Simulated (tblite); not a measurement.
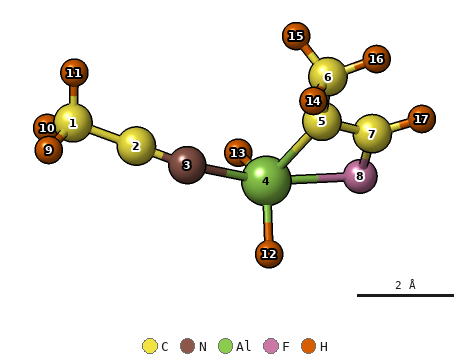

The structure (ball-and-stick view, seen at a tilt; atoms are numbered from 1 in the order of the input). Sticks mark near contacts.

C₅H₉AlFN: frequency calculation

System: C₅H₉AlFN.
Method: GFN2-xTB harmonic vibrations, gas phase (tblite 0.8.0).

It belongs to a series of runs on one base structure; here: constitutional isomer.

Input:
```
{"job": {"kind": "ir", "xc": "GFN2-xTB", "basis": "xTB"}, "charge": 0, "multiplicity": 1}
C      3.563491     0.100098     0.317644
C      2.243801     0.258348    -0.197476
N      1.183613     0.405617    -0.606901
Al    -0.473666    -0.256824    -1.495547
C     -1.658658     0.003661     0.157003
C     -1.796001     0.449608     1.581935
C     -2.714193    -0.457865    -0.492543
F     -2.448248    -0.842851    -1.824663
H      4.089117     1.054129     0.286156
H      4.100455    -0.629907    -0.287764
H      3.513540    -0.253486     1.347234
H     -0.498659     0.801434    -2.636358
H      0.093085    -1.700134    -1.737955
H     -1.475546     1.486348     1.673465
H     -1.148546    -0.151586     2.219201
H     -2.822600     0.362954     1.942256
H     -3.757983    -0.617514    -0.255597
```

The first line tells a small driver script what to run in tblite; the rest is the geometry in Å.

Machine: 1 CPU thread, shared host.

Launched with:
```bash
OMP_NUM_THREADS=1 python <driver script> task.json out
```

What the program printed:
```
mode    cm-1     km/mol
  1     -37.9      0.25
  2     -15.6      6.53
  3      39.6      5.47
  4      81.8      1.07
  5     106.1      0.54
  6     122.2      1.68
  7     154.2     22.48
  8     182.7      1.11
  9     272.3      9.09
 10     280.8      1.87
 11     311.9     26.00
 12     364.0      1.58
 13     378.0      1.97
 14     418.1      0.27
 15     458.6    114.33
 16     518.9      8.77
 17     546.3      9.05
 18     661.1    561.99
 19     754.6    367.01
 20     764.9     19.31
 21     905.9    274.21
 22     985.5     16.37
 23     988.2     16.67
 24    1010.8     45.38
 25    1012.7     19.29
 26    1013.7      7.12
 27    1144.1     35.87
 28    1197.8      4.31
 29    1356.7     43.69
 30    1389.4      0.60
 31    1396.1     18.34
 32    1398.2     19.17
 33    1480.3      3.46
 34    1485.7      1.75
 35    1632.2     28.60
 36    1665.4    339.89
 37    1727.6    293.53
 38    2376.5    150.74
 39    2977.2     58.95
 40    3002.3     32.55
 41    3015.0      1.53
 42    3015.9     25.76
 43    3016.3      0.24
 44    3017.0     87.77
 45    3018.5      0.60
```

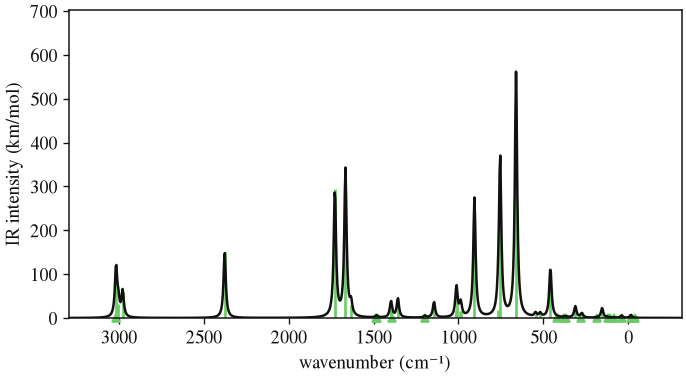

Harmonic infrared spectrum, unscaled: sticks (degenerate modes added up, dark ones marked on the axis) with a Lorentzian envelope of 16 cm⁻¹ full width, scaled to the tallest stick; imaginary modes are drawn at negative wavenumbers. 45 modes from 38i to 3018 cm⁻¹, 2 imaginary beyond 8i (38i, 16i cm⁻¹): not a minimum. The strongest line is at 661 cm⁻¹ (562 km/mol).

Key numbers:

- outcome: converged
- total energy: −652.4070 eV
- zero-point energy: 73.8300 kcal/mol
- peak memory: 0.18 GiB

The GFN2-xTB harmonic vibrations run behind this (17 atoms in its input) took 0.48 s of wall time on one thread of Arm Neoverse V2. The machine was shared with other jobs, which can slow a run.
